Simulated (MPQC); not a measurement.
# C3H10Si (trimethylsilane): a first try and a second

Aim: the energy of C3H10Si (trimethylsilane) at UBP86/STO-6G.

The results are computed with MPQC 2.3.1.

8 further runs of the same task are left out: 6 that didn't finish, 2 set aside as unsound or not needed.

## (1) The system as given

C3H10Si: 14 atoms, total charge 0, spin state singlet. SMILES: `C[SiH](C)C`. Geometry: relaxed at PBE0-D4/def2-TZVP.

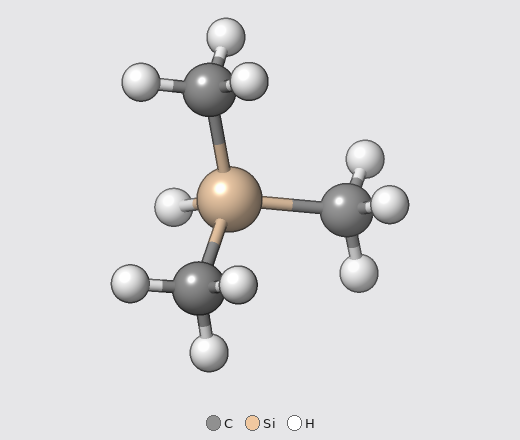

Viewed from a chosen angle; carbon grey, silicon light orange, hydrogen white.

## (2) Try one

The input, input.in:

```
% job: C3H10Si
basis: STO-6G
charge: 1
optimize: no
memory: 1000000000
molecule: (angstrom)
  C  -0.956800 1.082600 -1.038400
  Si -0.338800 -0.014600 0.348900
  C  1.239400 0.684100 1.077800
  C  -0.051300 -1.756700 -0.277600
  H  -1.888100 0.697200 -1.460900
  H  -1.145900 2.098700 -0.683100
  H  -0.221600 1.141300 -1.845900
  H  -1.379500 -0.059300 1.420400
  H  2.029000 0.733500 0.322800
  H  1.601800 0.063500 1.901200
  H  1.081800 1.694100 1.464300
  H  -0.968800 -2.184000 -0.689800
  H  0.706900 -1.767300 -1.065700
  H  0.291900 -2.413100 0.526000
checkpoint: no
method: UKS (xc = BP86 grid = coarse)
symmetry: c1
```

Launch:

```sh
$ mpqc input.in > input.out
```

The log of the run:

```text
mpqc: error: given multiplicity is not possible
```

Run time: 0.12 s. Hardware: 1 thread of Intel Xeon Platinum 8259CL at 2.50GHz (Skylake/Cascade Lake), shared host.

## (3) Reading the log

The program refused the input.

The telling line is `mpqc: error: given multiplicity is not possible`. What is wrong: charge and multiplicity as typed don't fit the electron count or the species meant. To mend it: charge 0 in place of 1. That is the species meant; for the charge typed, the multiplicity would have to change.

## (4) The mended input

input.in: that of step 2 with these lines changed.

```diff
@@ -1,7 +1,5 @@
-% job: C3H10Si
-basis: STO-6G
-charge: 1
-optimize: no
+% C3H10Si
+checkpoint: no
 memory: 1000000000
-molecule: (angstrom)
+molecule:
   C  -0.956800 1.082600 -1.038400
@@ -20,4 +18,5 @@
   H  0.291900 -2.413100 0.526000
-checkpoint: no
 method: UKS (xc = BP86 grid = coarse)
+charge: 0
 symmetry: c1
+basis: STO-6G
```

Launch:

```sh
$ mpqc input.in > input.out
```

The log of the run:

```text
MPQC: Massively Parallel Quantum Chemistry
[...]
      USCF::init: total charge = 0
[...]
      iter     1 energy = -403.0305544393 delta = 3.00165e-01
[...]
  Integrated electron density error = -0.000474807377
  iter     1 energy = -408.5734917426 delta = 3.02244e-01
  Integrated electron density error = 0.000032530248
  iter     2 energy = -408.5820231391 delta = 8.18452e-03
[...]
  Integrated electron density error = 0.000032644145
  iter     5 energy = -408.5833226550 delta = 2.15031e-04
  Integrated electron density error = 0.000032643129
  iter     6 energy = -408.5833262435 delta = 3.25790e-05
  Integrated electron density error = 0.000032644919
  iter     7 energy = -408.5833275611 delta = 8.47714e-06
  Integrated electron density error = 0.000032645264
  iter     8 energy = -408.5833279128 delta = 2.28597e-06
[...]
  <S^2>      = -0.000000
  total scf energy = -408.5833279128
Value of the MolecularEnergy: -408.5833279128
[...]
        symmetry = c1
[...]
        nbasis = 34
[...]
      nalpha = 21
      nbeta = 21
[...]
```

Wall time 9.3 s (1 thread of Intel Xeon Platinum 8259CL at 2.50GHz (Skylake/Cascade Lake), shared host).

## (5) Outcome

At UBP86/STO-6G:

| quantity | value |
| --- | --- |
| total energy | -408.58333 Eh |
